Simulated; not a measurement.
# C2H9ClOSi2: molecular dynamics, part 2 of 2

Aim: follow the molecule's vibrations and see whether its bonds hold. The start is relaxed first. Runs: 150 steps of 0.5 fs under a Langevin thermostat at 1000 K; 40 steps of 3 fs at constant energy, with velocities drawn for 50 K. SMILES of the start: CCO[SiH2][SiH2]Cl.

RKS BLYP-D4/STO-3G. Earlier steps stand in the parts before.

## Step 6: Frames from the trajectory

Extended XYZ, with forces in eV/Å:

```xyz
15
time_fs=10.5 T=702 dE=0.7100
C     0.461   -2.724   -0.161   -0.880    1.552   -1.728
C     0.983   -1.195   -0.217   -0.465   -2.352   -0.060
O    -0.219   -0.393    0.085    0.302    0.120   -0.566
Si    0.269    1.268    0.076   -0.680    1.101    1.477
Si   -1.719    2.436    0.267   -2.771   -2.554    0.216
Cl   -1.405    4.479    0.260    0.261    1.476   -0.514
H    -0.277   -2.886   -0.997    0.391    0.350    0.369
H    -0.084   -2.954    0.743   -0.087   -0.168    1.156
H     1.266   -3.408   -0.362    1.144   -0.889    0.203
H     1.820   -1.045    0.491    0.257    0.033    0.809
H     1.483   -1.110   -1.217   -0.489    0.645   -0.409
H     1.058    1.576    1.299   -0.091   -0.175   -0.504
H     1.031    1.716   -1.059    0.312   -0.012   -0.546
H    -2.475    2.333    1.601    0.997   -0.330   -1.211
H    -2.820    1.901   -0.775    1.800    1.202    1.308
15
time_fs=21.5 T=624 dE=0.8392
C     0.353   -2.753   -0.121   -0.539    0.202   -3.320
C     0.917   -1.300   -0.320   -2.232    1.171    1.833
O    -0.212   -0.385    0.167   -0.329   -1.323   -0.854
Si    0.255    1.269    0.072    0.924    0.012   -0.180
Si   -1.730    2.392    0.312   -2.203   -0.636    0.276
Cl   -1.447    4.474    0.147    0.230    0.608    0.074
H    -0.584   -2.864   -0.839    2.225   -0.276    1.137
H    -0.026   -2.914    0.860   -0.443    0.023    1.935
H     1.202   -3.466   -0.296   -0.799   -0.092   -0.346
H     1.764   -1.094    0.358    0.980   -0.301   -0.060
H     1.142   -1.040   -1.363    0.584   -0.280   -0.809
H     0.983    1.369    1.353    0.215    0.765   -0.360
H     1.157    1.589   -1.114   -0.736   -0.063    0.938
H    -2.222    2.123    1.748    0.398    0.322   -1.506
H    -2.939    2.188   -0.671    1.725   -0.133    1.241
15
time_fs=32.0 T=857 dE=0.8066
C     0.326   -2.723   -0.008   -2.451   -3.981   -3.180
C     0.758   -1.321   -0.336    1.446    0.165   -0.299
O    -0.303   -0.454    0.195    0.565    1.375    0.139
Si    0.232    1.241    0.059    0.155   -0.084    1.027
Si   -1.739    2.354    0.347    0.184    0.337    0.242
Cl   -1.490    4.466    0.033    0.091   -0.195    0.332
H    -0.642   -3.035   -0.630    1.510    0.959    1.749
H     0.160   -2.829    1.056   -0.402   -0.136    0.983
H     1.022   -3.558   -0.341    0.125    1.111    0.433
H     1.800   -1.302    0.045    0.406    1.095    1.293
H     0.995   -1.149   -1.395   -0.691   -0.078   -1.274
H     1.044    1.701    1.213   -0.315   -0.471   -0.092
H     1.175    1.522   -1.009   -0.316   -0.079   -0.652
H    -2.133    2.046    1.751   -0.069    0.420   -0.635
H    -2.826    2.105   -0.575   -0.239   -0.440   -0.068
15
time_fs=43.0 T=846 dE=0.9803
C     0.237   -2.891    0.117    0.573    0.232   -0.805
C     0.668   -1.405   -0.352   -3.568    0.420    2.091
O    -0.388   -0.448    0.214    0.462    0.123    0.413
Si    0.183    1.231    0.081   -1.286   -1.854   -1.784
Si   -1.737    2.329    0.337   -0.271    1.070    1.571
Cl   -1.555    4.429   -0.062   -0.013   -0.209   -0.084
H    -0.882   -3.221   -0.063    2.306    0.892   -0.243
H     0.424   -2.978    1.218    0.151   -0.230   -0.464
H     1.031   -3.447   -0.507   -1.484   -0.533    1.152
H     1.635   -1.100    0.070    1.104   -0.446   -0.298
H     0.559   -1.350   -1.433    0.794    0.034   -1.331
H     0.977    1.780    1.080    1.657    0.354    1.296
H     0.774    1.294   -1.255    0.232    0.530    0.110
H    -2.297    2.257    1.705    0.554    0.075   -0.257
H    -2.806    1.810   -0.391   -1.210   -0.458   -1.367
15
time_fs=53.5 T=715 dE=1.1815
C     0.229   -3.007    0.223   -2.682   -0.997    0.516
C     0.510   -1.469   -0.262    1.184   -1.178   -0.454
O    -0.431   -0.408    0.258    0.245   -2.484    0.470
Si    0.128    1.186    0.049    2.414    0.258   -1.077
Si   -1.749    2.278    0.319   -1.588    0.774   -1.216
Cl   -1.552    4.356   -0.141    0.158    0.083   -0.664
H    -0.950   -3.183    0.185    2.338    0.395    0.170
H     0.544   -3.214    1.305   -0.242    0.589   -1.097
H     0.662   -3.900   -0.403   -0.250    2.174    0.525
H     1.624   -1.344   -0.178    0.050    0.730    1.363
H     0.506   -1.465   -1.359   -1.059   -0.177   -1.204
H     1.322    1.536    0.848   -0.417   -0.065    0.089
H     0.560    1.461   -1.349   -0.160   -0.196    0.407
H    -2.300    2.550    1.571   -0.568   -0.549    1.816
H    -2.794    1.599   -0.517    0.574    0.642    0.357
15
time_fs=64.5 T=681 dE=1.1930
C     0.156   -3.048    0.304   -1.868   -0.544    0.289
C     0.455   -1.566   -0.167   -0.934    0.835   -0.281
O    -0.458   -0.474    0.292   -1.167   -0.947    0.893
Si    0.109    1.129   -0.001    2.137   -0.467   -1.231
Si   -1.791    2.253    0.334   -1.234   -0.276   -1.925
Cl   -1.493    4.266   -0.217    0.105    0.588   -0.197
H    -1.025   -3.175    0.463    2.616   -0.074   -0.856
H     0.641   -3.427    1.242   -0.029    0.644   -0.257
H     0.606   -3.625   -0.576   -1.099   -0.139    1.125
H     1.447   -1.225    0.204    0.957   -0.638   -1.073
H     0.237   -1.708   -1.287    1.377    0.837    0.486
H     1.475    1.427    0.626   -1.305   -0.097   -0.147
H     0.382    1.317   -1.473   -0.137   -0.086    0.815
H    -2.388    2.354    1.611   -0.440   -0.203    1.135
H    -2.809    1.700   -0.686    1.019    0.566    1.224
15
time_fs=75.0 T=741 dE=1.2443
C     0.105   -2.991    0.342   -1.931   -2.421   -0.063
C     0.451   -1.566   -0.148    0.584    0.154   -1.905
O    -0.504   -0.583    0.387    0.884    1.206    0.257
Si    0.078    1.063   -0.104   -1.418   -1.286    2.180
Si   -1.848    2.225    0.333   -0.906   -1.468   -2.936
Cl   -1.429    4.207   -0.283   -0.141    0.655    0.540
H    -1.036   -3.204    0.600    2.378    0.956   -0.021
H     0.819   -3.198    1.191   -1.094   -0.246   -0.124
H     0.305   -3.781   -0.447    0.232    0.751    0.372
H     1.532   -1.543    0.058    0.901    1.165    1.507
H     0.598   -1.422   -1.263   -1.281   -0.679   -0.283
H     1.256    1.497    0.659   -0.039   -0.037   -0.243
H     0.299    1.010   -1.489    0.564    0.188   -1.467
H    -2.532    1.828    1.529   -0.036    0.652    1.021
H    -2.899    1.813   -0.731    1.304    0.410    1.165
```

Reading of run 1. Against a set 1000 K the second half averages 845 K with a spread of 108 K. The bonding pattern survives the run.

## Step 7: Run 2

40 steps of 3 fs at constant energy, with velocities drawn for 50 K, starting from the last frame of an earlier run, with new velocities.

The input, input.yaml:

```yaml
crystal:
  periodic: [false, false, false]
  atoms:
    - { symbol: C, position_ang: [0.104859, -2.991374, 0.342133] }
    - { symbol: C, position_ang: [0.450883, -1.56575, -0.147853] }
    - { symbol: O, position_ang: [-0.504317, -0.582493, 0.386569] }
    - { symbol: Si, position_ang: [0.077826, 1.063067, -0.104258] }
    - { symbol: Si, position_ang: [-1.84762, 2.224985, 0.33281] }
    - { symbol: Cl, position_ang: [-1.428583, 4.207413, -0.28329] }
    - { symbol: H, position_ang: [-1.036122, -3.204491, 0.599567] }
    - { symbol: H, position_ang: [0.818675, -3.197578, 1.190913] }
    - { symbol: H, position_ang: [0.304963, -3.7809, -0.446936] }
    - { symbol: H, position_ang: [1.53242, -1.543449, 0.058263] }
    - { symbol: H, position_ang: [0.598188, -1.421791, -1.26293] }
    - { symbol: H, position_ang: [1.256264, 1.497349, 0.658984] }
    - { symbol: H, position_ang: [0.29886, 1.010461, -1.489345] }
    - { symbol: H, position_ang: [-2.532141, 1.828018, 1.529379] }
    - { symbol: H, position_ang: [-2.898811, 1.812961, -0.731383] }
basis:
  gaussian: { orbitals: STO-3G }
hamiltonian:
  xc: blyp
  dispersion: d4
md:
  timestep: 3.0
  n_steps: 40
  ensemble: nve
  temperature: 50.0
  initial_velocities: maxwell_boltzmann
  seed: 273980
```

Command:

```console
$ dft run input.yaml --threads 1 --pin off --max-ram 2048MiB --backend cpu --events-out ev --progress --plain --runs-dir out
```

Log (excerpt; [...] marks lines left out):

```text
Warning: RAYON_NUM_THREADS=1 ignored (pool sized by the plan → 1); use --threads N
[...]
Functional definition: BLYP
[...]
702 factors; integrals over basis functions are off by at most 1.2e-5 eV
[...]
mean field -32167.51902215 eV, -1182.1345201363 hartree, gradient 5.9e-5 eV, S^2 0.000000; 0 other end points of the search recorded, 0 dependent functions left out
[...]
reference -32167.51935901 eV, -1182.1345325160 hartree; 37, 37 occupied and 14, 14 virtual orbitals, 702 factors
md step     0: t =     0.00 fs  T =    50.0 K  F+E_penalty+E_count = -32168.27352248 eV  E_kin = 0.084019 eV  conserved = -32168.18950348 eV  (23 SCF iters)
[...]
md step    10: t =    30.00 fs  T =   672.0 K  F+E_penalty+E_count = -32166.25696833 eV  E_kin = 1.129223 eV  conserved = -32165.12774547 eV  (24 SCF iters, 9 dispersion substeps)
[...]
Atom 5 at    -1.500040     4.338320    -0.281298 Å, force    -0.066696    -0.065436    -0.040930 eV/Å
Atom 6 at  -590.112883    32.415646  -259.371544 Å, force     0.000001    -0.000001     0.000000 eV/Å
Atom 7 at     4.210217     4.756432   -31.725986 Å, force    -0.000078     0.000017     0.000185 eV/Å
Atom 8 at    21.710753   -19.713278    -0.653198 Å, force    -0.000116    -0.000068     0.000090 eV/Å
Atom 9 at    24.150254    -2.670982    -2.959285 Å, force    -0.000307     0.000359     0.000115 eV/Å
Atom 10 at    -2.610928   -12.015470     5.068764 Å, force     0.000076     0.001764    -0.000487 eV/Å
Atom 11 at     1.018645     0.879546     0.961994 Å, force     0.952428     0.739781     0.459983 eV/Å
Atom 12 at     0.420954     0.626697    -1.282732 Å, force     0.248058    -0.181046    -0.790893 eV/Å
Atom 13 at    -1.794380     2.181083     1.942963 Å, force    -0.534550     0.657141    -2.853188 eV/Å
Atom 14 at    -3.241022     1.436332    -0.519469 Å, force     3.235858     2.255492     1.896068 eV/Å
Dipole moment:    43.152569    -0.259381    23.215329 e Å
```

Wall time 12 min (1 thread of Intel Xeon Platinum 8375C at 2.90GHz (Ice Lake), shared host); peak memory 0.24 GiB.

## Step 8: Frames and traces

One step in 3; energies are changes from step 0:

| time (fs) | T (K) | potential energy change (meV/atom) | total energy change (meV/atom) |
| --- | --- | --- | --- |
| 0.0 | 50 | 0.0 | 0.00 |
| 9.0 | 355 | -28.9 | 5.32 |
| 18.0 | 429 | 63.1 | 105.65 |
| 27.0 | 668 | 47.8 | 117.03 |
| 36.0 | 1728 | 288.5 | 476.52 |
| 45.0 | 3631 | 428.1 | 829.18 |
| 54.0 | 2709932 | 1571.2 | 305146.67 |
| 63.0 | 2719516 | 2187.1 | 306836.27 |
| 72.0 | 2718183 | 2380.7 | 306880.45 |
| 81.0 | 2719391 | 2300.2 | 306935.34 |
| 90.0 | 2721752 | 2461.4 | 307360.95 |
| 99.0 | 2721073 | 2518.3 | 307341.81 |
| 108.0 | 2720984 | 2518.0 | 307331.51 |
| 117.0 | 2721283 | 2531.6 | 307378.59 |
| 120.0 | 2720877 | 2589.6 | 307391.11 |

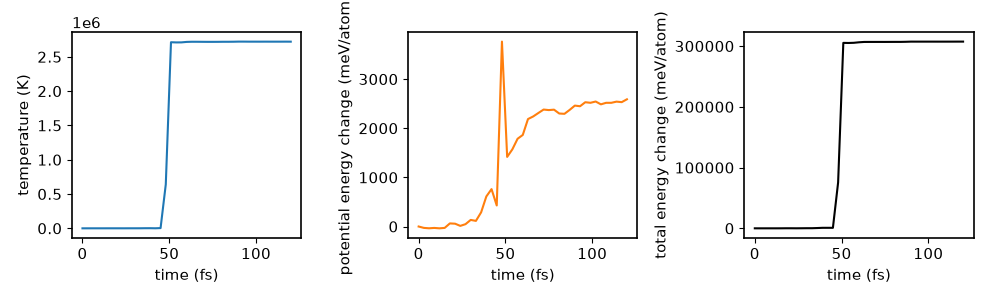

Time series of the run, each on its own scale.

Bonds that form or break, judged by distance (formed within 1.15 times the sum of covalent radii and held on average over 12 fs, broken when stretched by half; pairs already stretched at the start don't count as bonds):

| time (fs) | bond | event |
| --- | --- | --- |
| 36.0 | C1–H7 | breaks |
| 39.0 | C1–H8 | breaks |
| 51.0 | C1–C2 | breaks |
| 51.0 | C1–H9 | breaks |
| 60.0 | C2–H10 | breaks |
| 69.0 | C2–H11 | breaks |

On run 2: The run blows up, reaching 2721752 K, so it describes no real motion.

## Step 9: What came out

What follows sums up all 2 parts.

| quantity | value |
| --- | --- |
| relaxation of the start | 5 moves, 0.561 eV lower |
| run 1: length | 150 steps of 0.5 fs |
| run 1: temperature, first and last step | 933 and 741 K |
| run 1: temperature, second half | mean 845 K, from 669 to 1087 K |
| run 1: potential energy, second half | +66 meV/atom from this run's first step |
| run 1: bonds formed or broken | 0 |
| run 2: length | 40 steps of 3 fs |
| run 2: temperature, first and last step | 50 and 2720877 K |
| run 2: temperature, second half | mean 2720061 K, from 2717318 to 2721752 K |
| run 2: potential energy, second half | +2399 meV/atom from this run's first step |
| run 2: largest change of the total energy | 307391.11 meV/atom |
| run 2: bonds formed or broken | 6 |

**Reading.** Mean temperatures of the second halves: 845 K, none that means anything (unstable run). Bonds changed in run 2 (an artefact of the unstable or too long step). 120 fs on 15 atoms is far too short and small for converged averages. The nuclei move classically, without zero-point motion, which matters most for hydrogen. In so small a basis the energies are only a sketch.
